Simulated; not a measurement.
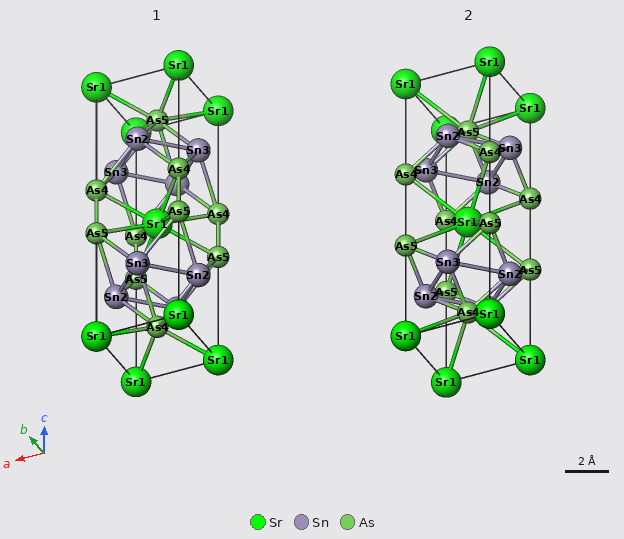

Two geometries of a crystal of SrSn$_{2}$As$_{2}$ (built on the BaCu2S2-139 type type), drawn at one scale. One is the start of a relaxation, the other its converged end. Style: ball-and-stick. Shown: the conventional cell (2 times the calculation's cell), from a free direction. Lengths and directions refer to the drawn axes.

Theory: DFT, PBEsol, plane waves, PAW. Set-up: plane-wave cutoff 420 eV; k-point mesh 6 × 6 × 6; occupations fermi dirac; smearing width 0.03 eV; no spin polarisation; cell and atoms relaxed; force threshold 0.01 eV/Å; at most 120 steps.

Question: Which geometry has the lower energy?

Answer: Structure 1 is the relaxed one. The energy falls by 434 meV per atom in 8 accepted moves (9 points after the start). Largest force component: 1.9 eV/Å at the start, 0.0013 eV/Å at the end. Pressure: 7.31 GPa at the start and 0.01 GPa at the end. At 1 point the geometry stayed and the basis and grid were re-selected for the new cell (energy shift of 0.2 meV per atom at most each time). The largest moves relative to the cell, 0.78 Å, are those of As4 and As5. As4 goes along −c. Sr and Sn stay in place. Cell: a = b 4.422 → 4.324 Å (−2.2 %), c 14.335 → 14.181 Å (−1.1 %). Volume −5.4 %. Among the contacts that change: As4–As5 4.043 → 2.441 Å, Sn2–As4 2.707 → 3.175 Å, Sr1–As4 3.723 → 3.292 Å, Sn2–Sn3 3.127 → 3.057 Å. The space group stays I4/mmm (No. 139).

The PBEsol relaxation behind this (5 atoms in its input) took 45 s of wall time on 2 threads of Arm Neoverse V2, with a peak memory of 0.47 GiB. Launch command: `dft run input.yaml --threads 2 --pin off --max-ram 2211MiB --backend cpu --events-out ev --progress --plain --runs-dir out`. The host was shared, and the program was a development build.
